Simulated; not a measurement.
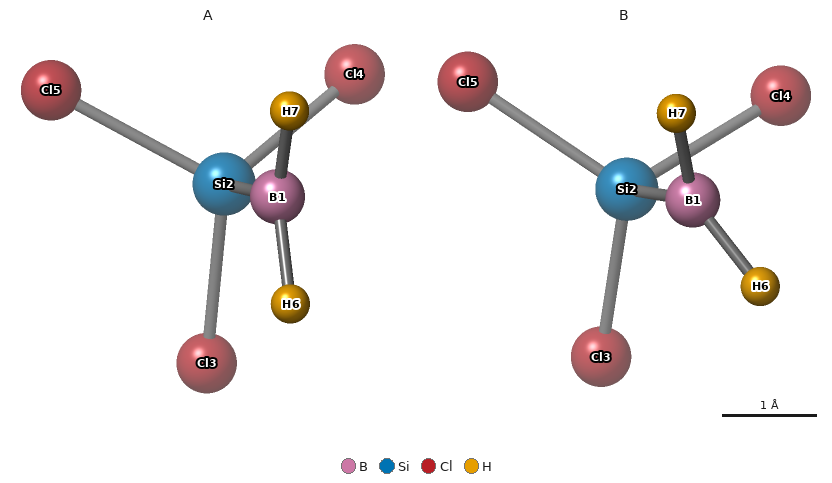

Two geometries of BSiH2Cl3 (coarse preliminary run), drawn at one scale. One is the start of a relaxation, the other its converged end. Style: ball-and-stick. Shown from a free direction.

These are results of an electronic-structure code, RKS PBE-D4/def2-SVP, not measurements. (force threshold 0.03 eV/Å; at most 200 steps)

**Which geometry has the lower energy?**

Structure B is the relaxed one. The start comes from a force field. The atom that moves furthest after the best rigid fit is H6 (0.62 Å). Largest moves by element: H 0.62 Å, Cl 0.33 Å, Si 0.15 Å, B 0.04 Å. Some distances before and after: B1–H7 1.144 → 1.213 Å, Si2–Cl3 2.124 → 2.070 Å, Si2–Cl5 2.105 → 2.070 Å, B1–Si2 1.957 → 1.991 Å. Bond angles that change, for instance: B1–Si2–Cl4 107.7° → 96.5°, B1–Si2–Cl5 109.2° → 116.7°, B1–Si2–Cl3 111.6° → 116.7°. Among other motions, groups turn about B1–Si2 by about 30°. After 11 accepted moves (12 points after the start) the energy has fallen by 15.9 kJ/mol. Largest force component: 1.8 eV/Å at the start, 0.0037 eV/Å at the end. The line search rejected the trial step at point 5 of the run, counted from 0. The run took 11 s on 4 threads of Arm Neoverse V2, with other jobs on the host.
